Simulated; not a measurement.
```sh
dft run in.yaml --threads 2 --pin off --events-out ev --progress --plain --max-ram 4352MiB
```

```yaml
crystal:
  periodic: [false, false, false]
  atoms:
    - {symbol: O, position_ang: [0.219207, -1.321581, 1.003664]}
    - {symbol: Si, position_ang: [0.150406, -0.125302, 0.084424]}
    - {symbol: Br, position_ang: [-1.670562, 0.889159, -0.549096]}
    - {symbol: H, position_ang: [1.300950, 0.557724, -0.538992]}
basis:
  gaussian: {orbitals: def2-TZVPP}
hamiltonian: {xc: r2scan, dispersion: d4}
```

Describe the molecule in this file.

The molecule is BrHOSi. This geometry has Cs symmetry. All atoms lie on one plane. Coordination: 1 Si trigonal planar.

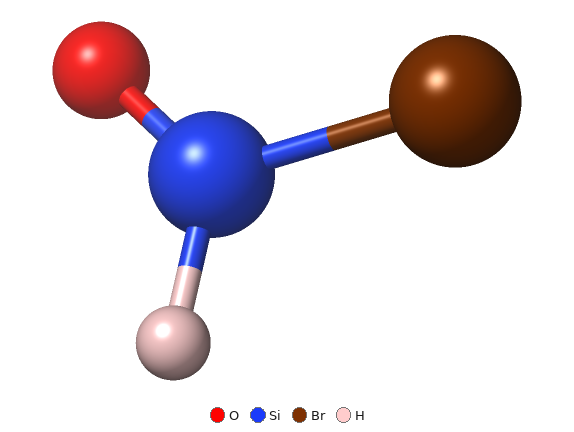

Cost: the r2SCAN-D4/def2-TZVPP run behind this (4 atoms in its input) took 3 s of wall time on 2 threads of Arm Neoverse V2. The host was shared, and the program was a development build.
